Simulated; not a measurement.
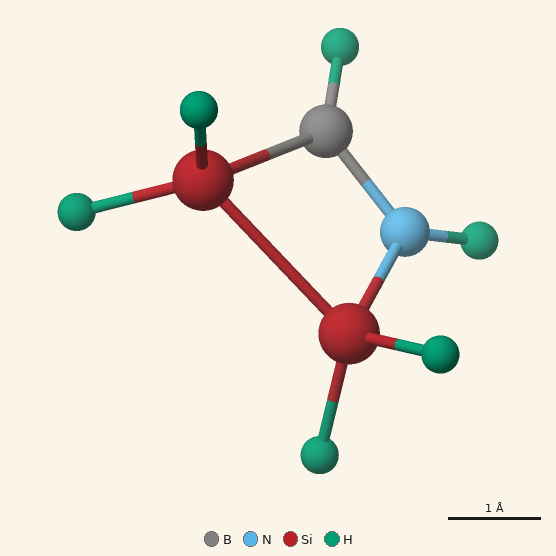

The structure as it stands in the input.

Input file:

```yaml
crystal:
  periodic: [false, false, false]
  atoms:
    - {symbol: B, position_ang: [-1.013553, 0.836217, -0.341435]}
    - {symbol: N, position_ang: [0.345652, 1.045651, -0.627996]}
    - {symbol: Si, position_ang: [1.254989, -0.329902, 0.025100]}
    - {symbol: Si, position_ang: [-0.906866, -0.951592, 0.643431]}
    - {symbol: H, position_ang: [-1.878656, 1.599289, -0.659370]}
    - {symbol: H, position_ang: [0.695989, 1.854866, -1.123269]}
    - {symbol: H, position_ang: [2.261570, 0.107182, 1.034139]}
    - {symbol: H, position_ang: [1.999537, -1.052868, -1.045108]}
    - {symbol: H, position_ang: [-1.469773, -2.167841, -0.003122]}
    - {symbol: H, position_ang: [-1.205789, -0.992105, 2.100530]}
basis:
  gaussian: {orbitals: "6-31G*"}
hamiltonian: {xc: {name: revPBE}, dispersion: d3bj}
md: {timestep: 2 fs, n_steps: 30, ensemble: nvt_nose_hoover, temperature: 300, initial_velocities: maxwell_boltzmann, seed: 377}
```

Command:

```sh
dft run in.yaml --threads 2 --pin off --events-out ev --progress --plain --max-ram 4352MiB
```

Output (its end):

```
mean field -18014.74981587 eV, -662.0298448973 hartree, gradient 1.4e-5 eV, S^2 0.000000; 1 other end points of the search recorded, 0 dependent functions left out
the calculation of the forces begins
reference -18014.74986464 eV, -662.0298466893 hartree; 23, 23 occupied and 57, 57 virtual orbitals, 997 factors
md step    30: t =    60.00 fs  T =   230.5 K  F+E_penalty+E_count = -18015.30419809 eV  E_kin = 0.238362 eV  conserved = -18015.09609374 eV  (29 SCF iters, 5 dispersion substeps)
Total energy: -18015.30424685 eV, -662.0502198601 hartree
Atom 0 at    -0.973982     0.817088    -0.334172 Å, force    -0.716940     0.832627     0.219246 eV/Å
Atom 1 at     0.376466     1.084483    -0.697653 Å, force    -0.870823    -1.448484     0.944947 eV/Å
Atom 2 at     1.246864    -0.318667     0.024957 Å, force     0.215873    -0.204503     0.268693 eV/Å
Atom 3 at    -0.924861    -0.976468     0.662159 Å, force     0.350554     0.168393    -0.551458 eV/Å
Atom 4 at    -1.868628     1.641959    -0.495395 Å, force     0.287995    -0.271070    -0.120781 eV/Å
Atom 5 at     0.631365     1.968592    -1.074233 Å, force     0.663465     0.988860    -0.614110 eV/Å
Atom 6 at     2.203168     0.042497     1.138401 Å, force    -0.039823     0.158949    -0.103449 eV/Å
Atom 7 at     2.054736    -1.061705    -0.983607 Å, force     0.144945    -0.103043    -0.218037 eV/Å
Atom 8 at    -1.544057    -2.143701    -0.031559 Å, force     0.005400    -0.188429    -0.044226 eV/Å
Atom 9 at    -1.198489    -1.053493     2.122427 Å, force    -0.040645     0.066700     0.219175 eV/Å
Dipole moment:     0.166318     0.185559    -0.081347 e Å
```

The calculation finished and met its thresholds.

Timing: the calculation behind this (10 atoms in its input) took 49 s of wall time on 2 threads of Arm Neoverse V1. The host was shared, and the program was a development build.
